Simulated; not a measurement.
**Se_P in InP (F-43m), charge +1**

Wanted: the geometry of Se_P at charge +1 in InP (F-43m), and the states that it brings. We take a cell of 54 host atoms with 1 P taken out and 1 Se put in.

Method: plane-wave PAW DFT, r2SCAN; relaxation of all atoms of a supercell at fixed charge in a uniform background; PAW set soft_1.

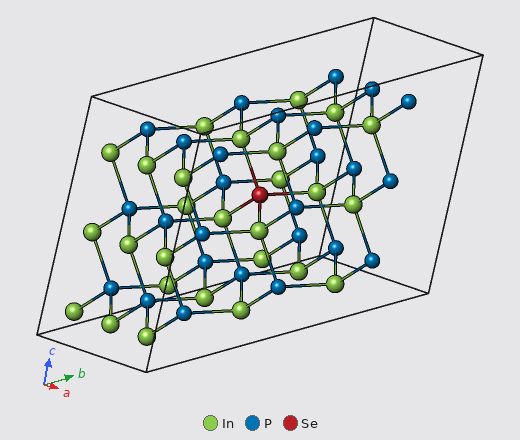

Start, viewed slightly off an axis; indium green, phosphorus blue, selenium red.

The cell holds 54 atoms: 27 In, 26 P and 1 Se. Its edges and angles: a = 12.532 Å, b = 12.532 Å, c = 12.532 Å, α = 60.0°, β = 60.0°, γ = 60.0°. It derives from InP (space group F-43m). Nearest the centre at fractional (0.417, 0.417, 0.417): Se28 at 0.00 Å, In27 at 2.56 Å, In29 at 2.56 Å, In33 at 2.56 Å, In45 at 2.56 Å, P30 at 4.18 Å, P32 at 4.18 Å, P12 at 4.18 Å. The cell carries charge +1.

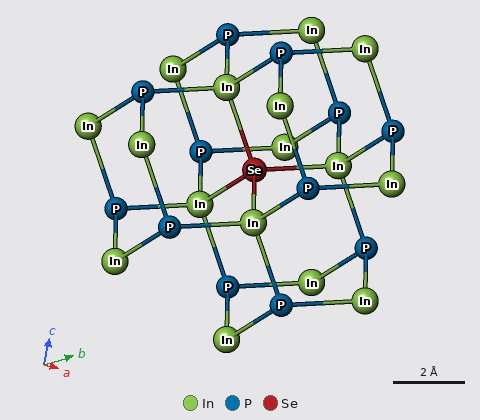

The atoms within 5 Å of the centre.

As a file:

```xyz
54
Lattice="0.0000 8.8613 8.8613 8.8613 0.0000 8.8613 8.8613 8.8613 0.0000" Properties=species:S:1:pos:R:3 pbc="T T T"
In    0.0000    0.0000    0.0000
P     1.4769    1.4769    1.4769
In    2.9538    2.9538    0.0000
P     4.4307    4.4307    1.4769
In    5.9076    5.9076    0.0000
P     7.3844    7.3844    1.4769
In    2.9538    0.0000    2.9538
P     4.4307    1.4769    4.4307
In    5.9076    2.9538    2.9538
P     7.3844    4.4307    4.4307
In    8.8613    5.9076    2.9538
P    10.3382    7.3844    4.4307
In    5.9076    0.0000    5.9076
P     7.3844    1.4769    7.3844
In    8.8613    2.9538    5.9076
P    10.3382    4.4307    7.3844
In   11.8151    5.9076    5.9076
P    13.2920    7.3844    7.3844
In    0.0000    2.9538    2.9538
P     1.4769    4.4307    4.4307
In    2.9538    5.9076    2.9538
P     4.4307    7.3844    4.4307
In    5.9076    8.8613    2.9538
P     7.3844   10.3382    4.4307
In    2.9538    2.9538    5.9076
P     4.4307    4.4307    7.3844
In    5.9076    5.9076    5.9076
Se    7.3844    7.3844    7.3844
In    8.8613    8.8613    5.9076
P    10.3382   10.3382    7.3844
In    5.9076    2.9538    8.8613
P     7.3844    4.4307   10.3382
In    8.8613    5.9076    8.8613
P    10.3382    7.3844   10.3382
In   11.8151    8.8613    8.8613
P    13.2920   10.3382   10.3382
In    0.0000    5.9076    5.9076
P     1.4769    7.3844    7.3844
In    2.9538    8.8613    5.9076
P     4.4307   10.3382    7.3844
In    5.9076   11.8151    5.9076
P     7.3844   13.2920    7.3844
In    2.9538    5.9076    8.8613
P     4.4307    7.3844   10.3382
In    5.9076    8.8613    8.8613
P     7.3844   10.3382   10.3382
In    8.8613   11.8151    8.8613
P    10.3382   13.2920   10.3382
In    5.9076    5.9076   11.8151
P     7.3844    7.3844   13.2920
In    8.8613    8.8613   11.8151
P    10.3382   10.3382   13.2920
In   11.8151   11.8151   11.8151
P    13.2920   13.2920   13.2920
```

The host's dielectric constants go in as inputs: 11.88 for the electrons alone, 14.87 with the ions, computed on the host (DFPT, PBEsol, on the r2SCAN cell), and a cell off the functional's own equilibrium shifts the ionic part.

The cell's shortest repeat is 12.5 Å.

| Property | Result |
| --- | --- |
| charge | +1 |
| total moment | none, the run has no spin polarisation |
| energy gained in the first finished relaxation of this state as set up | 1.04 eV, from the randomly displaced start |
| largest displacement from the ideal sites | 0.17 Å |
| neighbours of Se28 | In 2.72, In 2.72, In 2.72, In 2.72, P 4.19, P 4.19, P 4.19, P 4.19, P 4.19, P 4.19, P 4.19, P 4.19, P 4.19, P 4.19 Å |
| move of Se28 off its site | 0.00 Å |

In words: At charge +1 the cell relaxes by 1.04 eV from its start (a figure that depends in part on that start) in its first finished relaxation; after the last one (r2SCAN) atoms stand up to 0.17 Å from the ideal sites. The energy fell by 1.041 eV from the randomly displaced start; against the sites as typed, In45 ends farthest off, by 0.17 Å, once the mean shift is taken out. The character of the states at the filling edge was not obtained, because no run with that analysis finished for this charge. What this leaves open: r2SCAN makes the gap too small and tends to spread out bound carriers; spin–orbit coupling, which can matter with heavy atoms, is left out.

Q: Write an input and a launch command for the first run that leads to these results.

A: The input that was run:

qp1.relax/input.yaml

```yaml
crystal:
  lattice:
    - [0.0, 2.95377763, 2.95377763]
    - [2.95377763, 0.0, 2.95377763]
    - [2.95377763, 2.95377763, 0.0]
  atoms:
    - { symbol: In, position: [0.0, 0.0, 0.0] }
    - { symbol: P, position: [0.25, 0.25, 0.25] }
  supercell: [3, 3, 3]
  defects: [{ substitution: { at: 27, symbol: Se } }]
total_charge: 1
basis:
  ecutwfc: 500
  xc_grid: 2
hamiltonian:
  xc: r2scan
  pseudopotentials: { kind: paw, paw: { folder: soft_1 } }
kpoints:
  mp_grid: { grid: [2, 2, 2], shift: [0.5, 0.5, 0.5] }
scf:
  occupations: { method: fixed }
  max_iter: 80
output:
  forces: true
  charged_corrections:
    epsilon: 11.88
    static_epsilon: 14.87
    defect_position: [0.416667, 0.416667, 0.416667]
relax:
  f_tol: 0.02
  max_steps: 60
  random_displacement: { amplitude: 0.05, seed: 5614 }
checkpoint:
  write: "../qp1.relax.run"
  compress: false
  write_wavefunctions: false
  write_every: 100000
```

On the command line:

```sh
$ dft run input.yaml --threads 8 --pin off --max-ram 18841MiB --backend cpu --events-out ev --progress --plain --runs-dir out
```

The run (relaxation of atoms, r2SCAN, In27P26Se, 54 atoms, charge +1, k-mesh 2×2×2, cutoff 500 eV) took 4.9 min on 8 threads of Arm Neoverse V1, shared host.

[Logs are printed without paths, hosts, clocks, repeated set-up lines and the standing remarks that a program may print on its own settings, such as how far it seeks lower states.]

[Hosts, paths, dates, database ids (printed as entryN), source tags and the programs' standing remarks are cut or masked in the printed files.]

[A defect's name tells the site on which it was built; relaxed atoms can leave that site.]

[For some hosts the program warned that the k-mesh of the response run may be too coarse for force constants and the static dielectric constant; such warnings are not shown here.]
